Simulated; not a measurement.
**AgOs: a trial structure relaxed**

Aim: relax AgOs from this start, FeSi (B20) type (P2_13, No. 198), and see where it ends.

Method: DFT PBE, scalar-relativistic, plane waves, PAW.

## (1) The structure to begin with

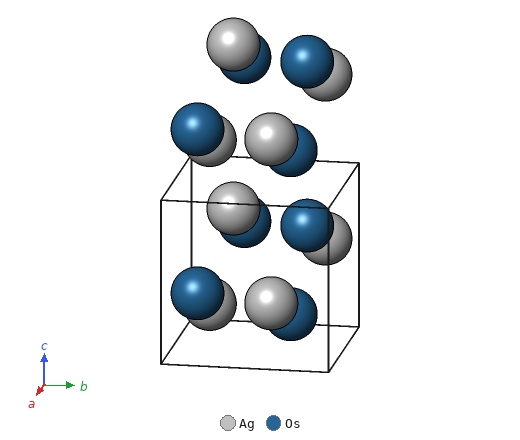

The starting structure, seen slightly off an axis (silver light grey, osmium blue). 1×1×2 cells are drawn.

Coordinates:

```
CELL_PARAMETERS angstrom
4.94966 0.00000 0.00000
0.00000 4.94966 0.00000
0.00000 0.00000 4.94966
ATOMIC_POSITIONS crystal
Ag 0.13400 0.13400 0.13400
Ag 0.36600 0.86600 0.63400
Ag 0.63400 0.36600 0.86600
Ag 0.86600 0.63400 0.36600
Os 0.84450 0.84450 0.84450
Os 0.65550 0.15550 0.34450
Os 0.34450 0.65550 0.15550
Os 0.15550 0.34450 0.65550
```

## (2) Probe: one point at the start

Input file input.yaml:

```yaml
crystal:
  lattice:
    - [4.9496595835, 0.0, 0.0]
    - [0.0, 4.9496595835, 0.0]
    - [0.0, 0.0, 4.9496595835]
  atoms:
    - { symbol: Ag, position: [0.134, 0.134, 0.134] }
    - { symbol: Ag, position: [0.366, 0.866, 0.634] }
    - { symbol: Ag, position: [0.634, 0.366, 0.866] }
    - { symbol: Ag, position: [0.866, 0.634, 0.366] }
    - { symbol: Os, position: [0.8445, 0.8445, 0.8445] }
    - { symbol: Os, position: [0.6555, 0.1555, 0.3445] }
    - { symbol: Os, position: [0.3445, 0.6555, 0.1555] }
    - { symbol: Os, position: [0.1555, 0.3445, 0.6555] }
basis:
  ecutwfc: 420
kpoints:
  mp_grid: { grid: [4, 4, 4] }
hamiltonian:
  xc: pbe
scf:
  occupations: { method: gaussian, width: 0.1 }
  lower_state_search: "off"
output:
  forces: true
  stress: true
  eigenvalues: true
```

Started as:

```console
$ dft run input.yaml --threads 1 --pin off --max-ram 2560MiB --backend cpu --events-out ev --progress --plain --runs-dir out
```

What it wrote, shortened:

```text
Warning: RAYON_NUM_THREADS=1 ignored (pool sized by the plan → 1); use --threads N
[...]
Pseudopotentials: kind: paw
Pseudopotential: Ag, paw, valence charge 19, recommended cutoff 420 eV (normal), Ag.paw
Pseudopotential: Os, paw, valence charge 16, recommended cutoff 420 eV (normal), Os.paw
Functional definition: PBE
[...]
Crystal: 8 atoms, lattice volume = 121.262 Å³
Basis set: ecut = 420 eV, 2373 PW (Γ), exchange–correlation on 72×72×72 points (8 copies of the dense FFT grid, shifted against one another)
Bands: 84, of which v1, the nominal top of the filled ones, is band 70 counted from 1 (69 counted from 0)
Symmetry: 12 space group operations
Space group: P213 (ITA 198), of the structure as read, at distance tolerance 4.9e-5 Å
[...]
Entropy (-TS):   -0.053179 eV (-6.647 meV/atom)
Fermi energy:    21.885392 eV
[...]
--- Forces (eV/Å), atoms counted from 1 ---
  atom   1  Ag     1.60535376     1.60535376     1.60535376
  atom   2  Ag    -1.60535376    -1.60535376     1.60535376
  atom   3  Ag     1.60535376    -1.60535376    -1.60535376
  atom   4  Ag    -1.60535376     1.60535376    -1.60535376
  atom   5  Os     0.59179368     0.59179368     0.59179368
  atom   6  Os    -0.59179368    -0.59179368     0.59179368
  atom   7  Os     0.59179368    -0.59179368    -0.59179368
  atom   8  Os    -0.59179368     0.59179368    -0.59179368
[...]
--- Stress (GPa, compression-positive) ---
       18.429735      -0.000000       0.000000
       -0.000000      18.429735       0.000000
        0.000000      -0.000000      18.429735
  P = ⅓ Tr σ = 18.4297 GPa (184.297 kbar)
--- Band table (eV; the first three rows and the last of 11) ---
[...]
```

Wall time 8.8 s (1 thread of Arm Neoverse V1, shared host); peak memory 0.38 GiB.

From the probe: pressure 18.4 GPa, largest force 2.78 eV/Å, gap on this mesh none (metal). With stress or forces this large, a rough relaxation on a coarse mesh goes ahead of the careful one.

[end of part 1 of 3]
